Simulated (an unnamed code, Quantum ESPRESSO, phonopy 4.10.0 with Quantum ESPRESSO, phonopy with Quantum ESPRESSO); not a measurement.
# ScH3 (Pm-3m): what a setting does to phonons from forces

Wanted: convergence of finite-displacement phonons of ScH3 (Pm-3m).

Method: DFT LDA, plane waves, GBRV ultrasoft pseudopotentials (first level), in Quantum ESPRESSO 7.5.

The structure was built from a prototype and need not be the compound's stable phase.

## Step 1: Starting point

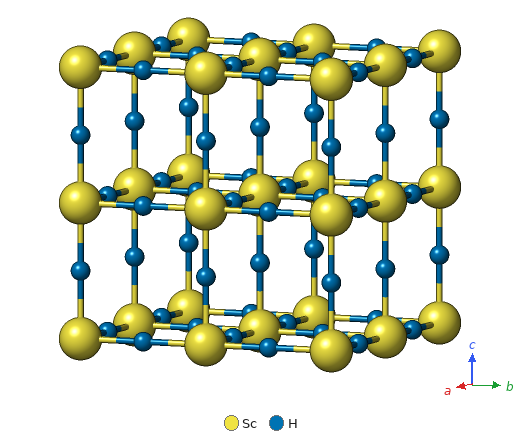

The starting structure, seen slightly off an axis (scandium yellow, hydrogen blue). 2×2×2 cells are drawn. Some periodic images of atoms are drawn too.

## Step 2: A probe with smearing

A cheap run with smearing and empty bands tells whether the crystal has a gap, which sets the smearing width and the k meshes later on.

This step: DFT LDA, scalar-relativistic, plane waves, PAW; PAW set soft_1 (unnamed code).

File input.yaml:

```yaml
crystal:
  lattice:
    - [4.1613, 0.0, 0.0]
    - [0.0, 4.1613, 0.0]
    - [0.0, 0.0, 4.1613]
  atoms:
    - { symbol: Sc, position: [0.0, 0.0, 0.0] }
    - { symbol: H, position: [0.5, 0.0, 0.0] }
    - { symbol: H, position: [0.0, 0.5, 0.0] }
    - { symbol: H, position: [0.0, 0.0, 0.5] }
kpoints:
  mp_grid: { grid: [4, 4, 4] }
hamiltonian:
  xc: lda
  pseudopotentials: { kind: paw, paw: { folder: soft_1 }, xc_functional: pbe }
scf:
  occupations: { method: gaussian, width: 0.1 }
output:
  forces: true
  stress: true
  eigenvalues: true
```

Command:

```console
dft run input.yaml --threads 2 --pin off --max-ram 5120MiB --backend cpu --events-out ev --progress --plain --runs-dir out
```

Numbers of over 12 decimals in the logs are rounded to 6 here.

The log of the run:

```text
Engine: dft, aarch64-unknown-linux-gnu
Pseudopotentials: kind: paw
Pseudopotential: Sc, paw, valence charge 11, recommended cutoff 420 eV (normal), soft_1/Sc.paw
Pseudopotential: H, paw, valence charge 1, recommended cutoff 420 eV (normal), soft_1/H.paw
Functional definition: SPW92
  exchange = slater_x
  correlation = pw_c
Crystal: 4 atoms, lattice volume = 72.059 Å³
Basis set: ecut = 420 eV, 1365 PW (Γ)
Bands: 11, of which v1, the nominal top of the filled ones, is band 7 counted from 1 (6 counted from 0)
Symmetry: 48 space group operations
Space group: Pm-3m (ITA 221), of the structure as read, at distance tolerance 4.2e-5 Å
k-points: 10 of 64
Non-local potential: Sc, projectors of the file, l = 0: 3, l = 1: 2, l = 2: 3, l = 3: 1
Non-local potential: H, projectors of the file, l = 0: 2, l = 1: 1
PAW form: soft (Blöchl's): semilocal exchange-correlation on the pseudo side does not see the compensation charge
[...]
E_smearing   = -0.000000  (= −TS)
  E_closure    = -0.000000  (closes the sum)
  Σ components = -2135.786542   (vs F -2135.786542, Δ=0.00e0)
--- Forces (eV/Å), atoms counted from 1 ---
  atom   1  Sc     0.00000000     0.00000000     0.00000000
  atom   2  H      0.00000000    -0.00000000    -0.00000000
  atom   3  H      0.00000000     0.00000000    -0.00000000
  atom   4  H      0.00000000    -0.00000000     0.00000000
  max |Σ_I F_I| component: 7.89e-31 eV/Å
--- Stress (GPa, compression-positive) ---
       -7.544752      -0.000000       0.000000
        0.000000      -7.544752       0.000000
        0.000000       0.000000      -7.544752
  P = ⅓ Tr σ = -7.5448 GPa (-75.448 kbar)
--- Band table (eV; the first three rows and the last of 10) ---
  k-point 0: bands = [... 3 lower, -28.5025, -4.5537, -2.2608, -2.2608, 2.1689, 2.1689, 2.1689, 6.2912]
  k-point 1: bands = [... 3 lower, -28.5020, -4.1461, -2.2095, -2.0921, 1.9741, 1.9741, 2.1822, 3.6360]
  k-point 2: bands = [... 3 lower, -28.5015, -3.6431, -2.1566, -1.9126, 1.8034, 1.8034, 2.1957, 2.2770]
  k-point 9: bands = [... 3 lower, -28.5239, -1.1457, -1.1457, -1.1457, 1.1752, 1.1752, 1.1752, 2.0736]
[key lines of the parts left out:]
SCF converged after 8 iterations
Free energy (F): -2135.786542 eV
Fermi energy:    -0.094686 eV
```

The job ended after 0.55 s (2 threads of Arm Neoverse V1, shared host; peak memory 0.27 GiB).

Worked out from the results:

```
pressure          : -7.545 GPa
gap on the k-mesh : 2.102 eV
volume per atom   : 18.01 Å³
```

A gap of 2.1 eV opens on this mesh, so the crystal is taken as an insulator; the start stands at -7.5 GPa.

## Step 3: The level's own cell, Quantum ESPRESSO LDA

A level has its own equilibrium cell, which is sought here. Plane waves with GBRV ultrasoft potentials: the basis doesn't move with the atoms and converges with the cutoff.

This step: DFT LDA, plane waves, GBRV ultrasoft pseudopotentials (Quantum ESPRESSO 7.5).

File relax.py:

```python
import os
import numpy as np
from ase.io import read, write
from ase.calculators.espresso import Espresso, EspressoProfile
from ase.constraints import FixSymmetry
from ase.optimize import BFGS
from ase.filters import FrechetCellFilter

def calculator(label):
    return Espresso(profile=EspressoProfile(command='mpirun -n 2 pw.x -nk 2', pseudo_dir=os.path.abspath('pseudo')), directory=label,
                    pseudopotentials={'Sc': 'Sc.upf', 'H': 'H.upf'}, kpts=(6, 6, 6),
                    input_data=dict(ecutwfc=54.0, ecutrho=324.0, occupations='smearing', smearing='gaussian', degauss=0.002, conv_thr=1e-10,
                                    mixing_beta=0.7, electron_maxstep=200, tprnfor=True, tstress=True))

atoms = read('POSCAR')
atoms.set_constraint(FixSymmetry(atoms, symprec=1e-3))
atoms.calc = calculator('relax')
opt = BFGS(FrechetCellFilter(atoms), trajectory='relax.traj')
if not opt.run(fmax=0.002, steps=80):
    raise RuntimeError('relaxation not converged')
print('cell', atoms.cell.cellpar().round(4), 'volume per atom', round(atoms.get_volume() / len(atoms), 4))
```

File POSCAR:

```
Sc H 
 1.0000000000000000
     4.1612999999999998    0.0000000000000000    0.0000000000000000
     0.0000000000000000    4.1612999999999998    0.0000000000000000
     0.0000000000000000    0.0000000000000000    4.1612999999999998
 Sc  H  
   1   3
Direct
  0.0000000000000000  0.0000000000000000  0.0000000000000000
  0.5000000000000000  0.0000000000000000  0.0000000000000000
  0.0000000000000000  0.5000000000000000  0.0000000000000000
  0.0000000000000000  0.0000000000000000  0.5000000000000000
```

Command:

```console
python relax.py
```

The log of the run:

```text
[clock times left out]
Step          Energy          fmax
BFGS:    0    -1329.924997        0.850239
BFGS:    1    -1329.955475        0.825827
BFGS:    2    -1330.316550        0.362515
BFGS:    3    -1330.384233        0.084453
BFGS:    4    -1330.387824        0.005913
BFGS:    5    -1330.387835        0.000359
cell [ 3.8212  3.8212  3.8212 90.     90.     90.    ] volume per atom 13.9494
```

The steps of the relaxation:

| step | energy less that of the first step (eV) | volume (Å³) |
| --- | --- | --- |
| 1 | 0.0000 | 72.06 |
| 2 | -0.0305 | 71.41 |
| 3 | -0.3916 | 61.46 |
| 4 | -0.4592 | 54.65 |
| 5 | -0.4628 | 55.88 |
| 6 | -0.4628 | 55.80 |

| conventional cell, symmetrised | before | after | change |
| --- | --- | --- | --- |
| a (Å) | 4.161 | 3.821 | -8.2 % |
| b (Å) | 4.161 | 3.821 | -8.2 % |
| c (Å) | 4.161 | 3.821 | -8.2 % |
| volume (Å³/atom) | 18.01 | 13.95 | -22.6 % |

The relaxed structure:

```cif
data_structure
_symmetry_space_group_name_H-M 'P 1'
_symmetry_Int_Tables_number 1
_cell_length_a 3.8212
_cell_length_b 3.8212
_cell_length_c 3.8212
_cell_angle_alpha 90.000
_cell_angle_beta 90.000
_cell_angle_gamma 90.000
_cell_volume 55.80
loop_
_atom_site_label
_atom_site_type_symbol
_atom_site_fract_x
_atom_site_fract_y
_atom_site_fract_z
_atom_site_occupancy
Sc1 Sc 0.00000 0.00000 0.00000 1
H2 H 0.50000 0.00000 0.00000 1
H3 H 0.00000 0.50000 0.00000 1
H4 H 0.00000 0.00000 0.50000 1
```

Numbers from this step:

| Item | Value |
| --- | --- |
| volume per atom | 13.95 Å³ |

The cutoff is raised for this step, since the stress converges more slowly than the forces and a low one would shrink the cell.

## Step 4: Forces on displaced atoms, shift 0.02 Å

At the zone centre all cells move alike, so single atoms of the unit cell are moved, by 0.02 Å along the few directions that symmetry leaves unlike.

File forces.py:

```python
import os
import numpy as np
from ase.io import read, write
from ase.calculators.espresso import Espresso, EspressoProfile
from glob import glob

def calculator(label):
    return Espresso(profile=EspressoProfile(command='mpirun -n 2 pw.x -nk 2', pseudo_dir=os.path.abspath('pseudo')), directory=label,
                    pseudopotentials={'Sc': 'Sc.upf', 'H': 'H.upf'}, kpts=(6, 6, 6),
                    input_data=dict(ecutwfc=40.0, ecutrho=240.0, occupations='smearing', smearing='gaussian', degauss=0.002, conv_thr=1e-10,
                                    mixing_beta=0.7, electron_maxstep=200, tprnfor=True, tstress=False))

forces = []
for name in sorted(glob('POSCAR-*')):
    atoms = read(name, format='vasp')
    atoms.calc = calculator(name.replace('POSCAR', 'disp'))
    forces.append(atoms.get_forces())
    print(name, 'energy', round(atoms.get_potential_energy(), 6), 'eV  largest force', round(float(abs(forces[-1]).max()), 5), 'eV/A', flush=True)
np.save('forces.npy', np.array(forces))
```

File POSCAR:

```
Sc H 
 1.0000000000000000
     3.8212482999999993    0.0000000000000000    0.0000000000000000
     0.0000000000000000    3.8212482999999993    0.0000000000000000
     0.0000000000000000    0.0000000000000000    3.8212482999999993
 Sc  H  
   1   3
Direct
  0.0000000000000000  0.0000000000000000  0.0000000000000000
  0.5000000000000000  0.0000000000000000  0.0000000000000000
  0.0000000000000000  0.5000000000000000  0.0000000000000000
  0.0000000000000000  0.0000000000000000  0.5000000000000000
```

File displace.py:

```python
import phonopy
from phonopy.interface.calculator import read_crystal_structure, write_supercells_with_displacements

cell, info = read_crystal_structure('POSCAR', interface_mode='vasp')
ph = phonopy.Phonopy(cell, supercell_matrix=[1, 1, 1], primitive_matrix='P')
ph.generate_displacements(distance=0.02)
write_supercells_with_displacements('vasp', ph.supercell, ph.supercells_with_displacements)
ph.save('phonopy_disp.yaml')
print(len(ph.supercells_with_displacements), 'displaced supercells of', len(ph.supercell), 'atoms')
```

Command:

```console
python displace.py
python forces.py
```

The log of the run:

```text
POSCAR-001 energy -1330.382922 eV  largest force 0.19239 eV/A
POSCAR-002 energy -1330.383744 eV  largest force 0.13596 eV/A
```

The largest force components lie between 0.14 and 0.19 eV/Å. The forces are taken at 40 Ry, well under the cutoff of the relaxation, so they carry a larger basis error.

## Step 5: From forces to phonons, shift 0.02 Å

Forces over shifts give the constants, symmetry fills in the rest, and the drift of the forces is removed so that the acoustic modes vanish at Γ.

File phonons.py:

```python
import numpy as np
import phonopy

ph = phonopy.load('phonopy_disp.yaml', produce_fc=False, is_nac=False)
f = np.load('forces.npy')
ph.forces = f - f.mean(axis=1, keepdims=True)
ph.produce_force_constants()
ph.symmetrize_force_constants()
ph.run_qpoints([[0, 0, 0]])
print('THz', np.round(ph.qpoints.frequencies[0], 3))
ph.set_irreps([0, 0, 0], degeneracy_tolerance=0.05)
ph.show_irreps()
```

Command:

```console
python phonons.py
```

The log of the run:

```text
THz [-10.44  -10.44  -10.44   -9.605  -9.605  -9.605  -0.      0.      0.
  48.64   48.64   48.64 ]

-------------------------------
  Irreducible representations
-------------------------------
q-point: [0. 0. 0.]
Point group: m-3m
Point group at q-point: m-3m

Original rotation matrices:

     1         2         3         4         5         6
 --------  --------  --------  --------  --------  --------
  1  0  0  -1  0  0   0 -1  0   0  1  0  -1  0  0   1  0  0
  0  1  0   0 -1  0   1  0  0  -1  0  0   0 -1  0   0  1  0
  0  0  1   0  0 -1   0  0  1   0  0 -1   0  0  1   0  0 -1

     7         8         9        10        11        12
 --------  --------  --------  --------  --------  --------
  0  1  0   0 -1  0   1  0  0  -1  0  0   0 -1  0   0  1  0
 -1  0  0   1  0  0   0 -1  0   0  1  0  -1  0  0   1  0  0
  0  0  1   0  0 -1   0  0 -1   0  0  1   0  0 -1   0  0  1

    13        14        15        16        17        18
 --------  --------  --------  --------  --------  --------
 -1  0  0   1  0  0   0  1  0   0 -1  0   0  0  1   0  0 -1
  0  1  0   0 -1  0   1  0  0  -1  0  0   1  0  0  -1  0  0
  0  0 -1   0  0  1   0  0 -1   0  0  1   0  1  0   0 -1  0

    19        20        21        22        23        24
 --------  --------  --------  --------  --------  --------
  0  0  1   0  0 -1   0  0  1   0  0 -1   0  0  1   0  0 -1
  0 -1  0   0  1  0  -1  0  0   1  0  0   0  1  0   0 -1  0
  1  0  0  -1  0  0   0 -1  0   0  1  0  -1  0  0   1  0  0

    25        26        27        28        29        30
 --------  --------  --------  --------  --------  --------
  0  0 -1   0  0  1   0  0 -1   0  0  1   0  0 -1   0  0  1
  1  0  0  -1  0  0   0 -1  0   0  1  0  -1  0  0   1  0  0
  0 -1  0   0  1  0  -1  0  0   1  0  0   0  1  0   0 -1  0

    31        32        33        34        35        36
 --------  --------  --------  --------  --------  --------
  0  0 -1   0  0  1   0  1  0   0 -1  0   1  0  0  -1  0  0
[...]
37        38        39        40        41        42
 --------  --------  --------  --------  --------  --------
[...]
43        44        45        46        47        48
 --------  --------  --------  --------  --------  --------
[...]
Transformation matrix:

 1.000  0.000  0.000
 0.000  1.000  0.000
 0.000  0.000  1.000

Rotation matrices after transformation matrix:

     E         i        C4        S4       C4^2       sgh
 --------  --------  --------  --------  --------  --------
[...]
C4        S4       C4^2       sgh       C2        sgd
 --------  --------  --------  --------  --------  --------
[...]
C4^2       sgh       C2        sgd       C3        S6
 --------  --------  --------  --------  --------  --------
[...]
C2        sgd       C3        S6        C4        S4
 --------  --------  --------  --------  --------  --------
[...]
C3        S6        C2        sgd       C3        S6
 --------  --------  --------  --------  --------  --------
[...]
C4        S4        C3        S6        C4        S4
 --------  --------  --------  --------  --------  --------
[...]
0  1  0   0 -1  0   0  0  1   0  0 -1   0  0  1   0  0 -1
  1  0  0  -1  0  0   1  0  0  -1  0  0   0 -1  0   0  1  0

    C3        S6        C2        sgd       C3        S6
 --------  --------  --------  --------  --------  --------
  0 -1  0   0  1  0  -1  0  0   1  0  0   0 -1  0   0  1  0
  0  0  1   0  0 -1   0  0  1   0  0 -1   0  0 -1   0  0  1
 -1  0  0   1  0  0   0  1  0   0 -1  0   1  0  0  -1  0  0

    C2        sgd       C3        S6        C4        S4
 --------  --------  --------  --------  --------  --------
 -1  0  0   1  0  0   0  1  0   0 -1  0   1  0  0  -1  0  0
  0  0 -1   0  0  1   0  0 -1   0  0  1   0  0 -1   0  0  1
  0 -1  0   0  1  0  -1  0  0   1  0  0   0  1  0   0 -1  0

Character table:

  1 ( -10.440): T2u
    ( 3,   0.0) ( 3, 180.0) ( 1, 180.0) ( 1,   0.0) ( 1, 180.0) ( 1,   0.0)
    ( 1, 180.0) ( 1,   0.0) ( 1, 180.0) ( 1,   0.0) ( 1,   0.0) ( 1, 180.0)
    ( 1, 180.0) ( 1,   0.0) ( 1,   0.0) ( 1, 180.0) ( 0,   0.0) ( 0,   0.0)
    ( 1,   0.0) ( 1, 180.0) ( 0,   0.0) ( 0,   0.0) ( 1, 180.0) ( 1,   0.0)
    ( 0,   0.0) ( 0,   0.0) ( 1,   0.0) ( 1, 180.0) ( 0,   0.0) ( 0,   0.0)
    ( 1, 180.0) ( 1,   0.0) ( 0,   0.0) ( 0,   0.0) ( 1, 180.0) ( 1,   0.0)
    ( 0,   0.0) ( 0,   0.0) ( 1,   0.0) ( 1, 180.0) ( 0,   0.0) ( 0,   0.0)
    ( 1,   0.0) ( 1, 180.0) ( 0,   0.0) ( 0,   0.0) ( 1, 180.0) ( 1,   0.0)

  4 (  -9.605): T1u
    ( 3,   0.0) ( 3, 180.0) ( 1,   0.0) ( 1, 180.0) ( 1, 180.0) ( 1,   0.0)
    ( 1,   0.0) ( 1, 180.0) ( 1, 180.0) ( 1,   0.0) ( 1, 180.0) ( 1,   0.0)
    ( 1, 180.0) ( 1,   0.0) ( 1, 180.0) ( 1,   0.0) ( 0,   0.0) ( 0,   0.0)
    ( 1, 180.0) ( 1,   0.0) ( 0,   0.0) ( 0,   0.0) ( 1,   0.0) ( 1, 180.0)
    ( 0,   0.0) ( 0,   0.0) ( 1, 180.0) ( 1,   0.0) ( 0,   0.0) ( 0,   0.0)
    ( 1,   0.0) ( 1, 180.0) ( 0,   0.0) ( 0,   0.0) ( 1,   0.0) ( 1, 180.0)
    ( 0,   0.0) ( 0,   0.0) ( 1, 180.0) ( 1,   0.0) ( 0,   0.0) ( 0,   0.0)
    ( 1, 180.0) ( 1,   0.0) ( 0,   0.0) ( 0,   0.0) ( 1,   0.0) ( 1, 180.0)

  7 (  -0.000): T1u
[...]
10 (  48.640): T1u
    ( 3,   0.0) ( 3, 180.0) ( 1,   0.0) ( 1, 180.0) ( 1, 180.0) ( 1,   0.0)
    ( 1,   0.0) ( 1, 180.0) ( 1, 180.0) ( 1,   0.0) ( 1, 180.0) ( 1,   0.0)
    ( 1, 180.0) ( 1,   0.0) ( 1, 180.0) ( 1,   0.0) ( 0,   0.0) ( 0,   0.0)
    ( 1, 180.0) ( 1,   0.0) ( 0,   0.0) ( 0,   0.0) ( 1,   0.0) ( 1, 180.0)
    ( 0,   0.0) ( 0,   0.0) ( 1, 180.0) ( 1,   0.0) ( 0,   0.0) ( 0,   0.0)
    ( 1,   0.0) ( 1, 180.0) ( 0,   0.0) ( 0,   0.0) ( 1,   0.0) ( 1, 180.0)
    ( 0,   0.0) ( 0,   0.0) ( 1, 180.0) ( 1,   0.0) ( 0,   0.0) ( 0,   0.0)
    ( 1, 180.0) ( 1,   0.0) ( 0,   0.0) ( 0,   0.0) ( 1,   0.0) ( 1, 180.0)
```

Numbers from this step:

* highest optical zone-centre mode (no LO-TO term): 1622 cm⁻¹
* lowest optical zone-centre mode: -348.2 cm⁻¹

No LO-TO term; unit eigenvectors of the mass-weighted matrix. The modes at Γ (shares of kinetic energy by element, %) (negative means imaginary):

| mode | frequency (cm⁻¹) | symmetry | Sc % | H % |
| --- | --- | --- | --- | --- |
| 1 | -348.2 | T2u | 0 | 100 |
| 2 | -348.2 | T2u | 0 | 100 |
| 3 | -348.2 | T2u | 0 | 100 |
| 4 | -320.4 | T1u | 4 | 96 |
| 5 | -320.4 | T1u | 4 | 96 |
| 6 | -320.4 | T1u | 4 | 96 |
| 7 | 0.0 | T1u | 94 | 6 |
| 8 | 0.0 | T1u | 94 | 6 |
| 9 | 0.0 | T1u | 94 | 6 |
| 10 | 1622.5 | T1u | 2 | 98 |
| 11 | 1622.5 | T1u | 2 | 98 |
| 12 | 1622.5 | T1u | 2 | 98 |

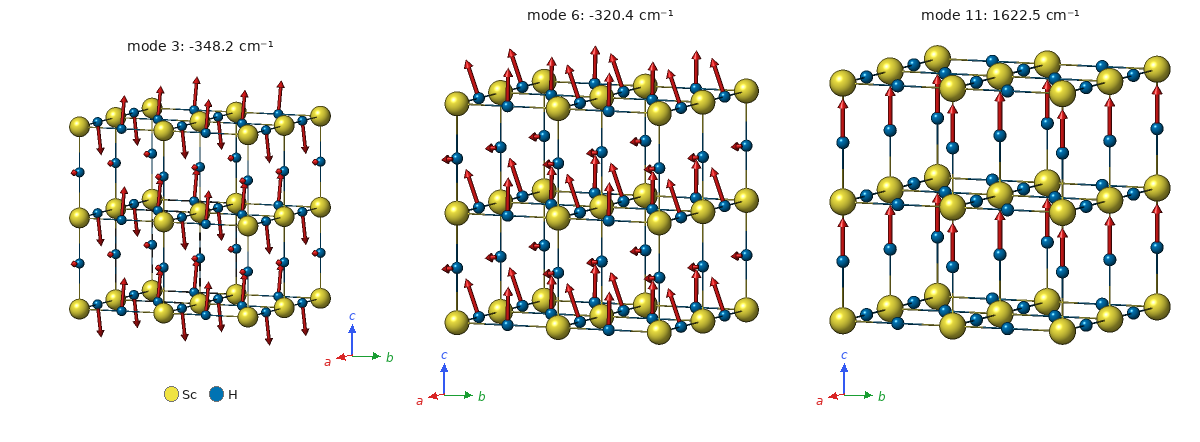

Displacement patterns of modes 3, 6 and 11 at Γ; arrows are exaggerated. 2×2×2 cells are drawn. Some periodic images of atoms are drawn too.

The lowest optical mode at Γ is imaginary, 348i cm⁻¹.

## Step 6: Displaced cells, shift 0.001 Å

A small shift can drown in the noise of the forces and a large one picks up anharmonic terms, so the shift is scanned.

forces.py is that of step 4.

POSCAR is that of step 4.

displace.py, as its differences from that of step 4:

```diff
@@ -5,3 +5,3 @@
 ph = phonopy.Phonopy(cell, supercell_matrix=[1, 1, 1], primitive_matrix='P')
-ph.generate_displacements(distance=0.02)
+ph.generate_displacements(distance=0.001)
 write_supercells_with_displacements('vasp', ph.supercell, ph.supercells_with_displacements)
```

Command:

```console
python displace.py
python forces.py
```

The log of the run:

```text
POSCAR-001 energy -1330.384644 eV  largest force 0.0096 eV/A
POSCAR-002 energy -1330.384646 eV  largest force 0.00677 eV/A
```

The largest force components lie between 0.0068 and 0.0096 eV/Å.

## Step 7: Force constants by phonopy, shift 0.001 Å

phonons.py is that of step 5.

Command:

```console
python phonons.py
```

The log of the run:

```text
THz [-10.431 -10.431 -10.431  -9.431  -9.431  -9.431  -0.     -0.      0.
  48.574  48.574  48.574]

-------------------------------
  Irreducible representations
-------------------------------
q-point: [0. 0. 0.]
Point group: m-3m
Point group at q-point: m-3m

Original rotation matrices:

     1         2         3         4         5         6
 --------  --------  --------  --------  --------  --------
  1  0  0  -1  0  0   0 -1  0   0  1  0  -1  0  0   1  0  0
  0  1  0   0 -1  0   1  0  0  -1  0  0   0 -1  0   0  1  0
  0  0  1   0  0 -1   0  0  1   0  0 -1   0  0  1   0  0 -1

     7         8         9        10        11        12
 --------  --------  --------  --------  --------  --------
[...]
13        14        15        16        17        18
 --------  --------  --------  --------  --------  --------
[...]
37        38        39        40        41        42
[...]
43        44        45        46        47        48
[...]
Transformation matrix:

 1.000  0.000  0.000
 0.000  1.000  0.000
[...]
C4^2       sgh       C2        sgd       C3        S6
[...]
C2        sgd       C3        S6        C4        S4
[...]
C3        S6        C2        sgd       C3        S6
[...]
C4        S4        C3        S6        C4        S4
[...]
C3        S6        C2        sgd       C3        S6
 --------  --------  --------  --------  --------  --------
[...]
C2        sgd       C3        S6        C4        S4
 --------  --------  --------  --------  --------  --------
[...]
0  0 -1   0  0  1   0  0 -1   0  0  1   0  0 -1   0  0  1
  0 -1  0   0  1  0  -1  0  0   1  0  0   0  1  0   0 -1  0

Character table:

  1 ( -10.431): T2u
    ( 3,   0.0) ( 3, 180.0) ( 1, 180.0) ( 1,   0.0) ( 1, 180.0) ( 1,   0.0)
    ( 1, 180.0) ( 1,   0.0) ( 1, 180.0) ( 1,   0.0) ( 1,   0.0) ( 1, 180.0)
    ( 1, 180.0) ( 1,   0.0) ( 1,   0.0) ( 1, 180.0) ( 0,   0.0) ( 0,   0.0)
[...]
4 (  -9.431): T1u
[...]
7 (  -0.000): T1u
[...]
10 (  48.574): T1u
[...]
( 0,   0.0) ( 0,   0.0) ( 1, 180.0) ( 1,   0.0) ( 0,   0.0) ( 0,   0.0)
    ( 1, 180.0) ( 1,   0.0) ( 0,   0.0) ( 0,   0.0) ( 1,   0.0) ( 1, 180.0)
```

The highest optical mode goes from 1622.5 cm⁻¹ in the first run to 1620.2 cm⁻¹ in the same cell.

## Step 8: The two compared: Quantum ESPRESSO LDA GBRV ultrasoft 40 (own cell), shift 0.02 A and Quantum ESPRESSO LDA GBRV ultrasoft 40, shift 0.001 A

Both runs label their modes, so like is set beside like.

Worked out from the results:

- root-mean-square difference: 3.6 cm⁻¹
- largest difference: 5.81 cm⁻¹

Optical modes, paired by symmetry label. Frequencies side by side, by row:

| q (reciprocal lattice) | mode | Quantum ESPRESSO LDA GBRV ultrasoft 40 (own cell), shift 0.02 A (cm⁻¹) | Quantum ESPRESSO LDA GBRV ultrasoft 40, shift 0.001 A (cm⁻¹) |
| --- | --- | --- | --- |
| 0 0 0 | 1 | -348.2 | -347.9 |
| 0 0 0 | 2 | -348.2 | -347.9 |
| 0 0 0 | 3 | -348.2 | -347.9 |
| 0 0 0 | 4 | -320.4 | -314.6 |
| 0 0 0 | 5 | -320.4 | -314.6 |
| 0 0 0 | 6 | -320.4 | -314.6 |
| 0 0 0 | 10 | 1622 | 1620 |
| 0 0 0 | 11 | 1622 | 1620 |
| 0 0 0 | 12 | 1622 | 1620 |

The largest difference on the solved modes is 5.8 cm⁻¹, 0.36 % of the first level's highest frequency, on a mode that goes from 320i to 315i cm⁻¹.

(Part 1 of 2 ends here.)

[Host names and launcher messages were left out of these logs when they were recorded.]

[Logs are printed without paths, hosts, clocks, repeated set-up lines and the standing remarks that a program may print on its own settings, such as how far it seeks lower states.]

[Hosts, paths, dates, database ids (printed as entryN), source tags and the programs' standing remarks are cut or masked in the printed files.]
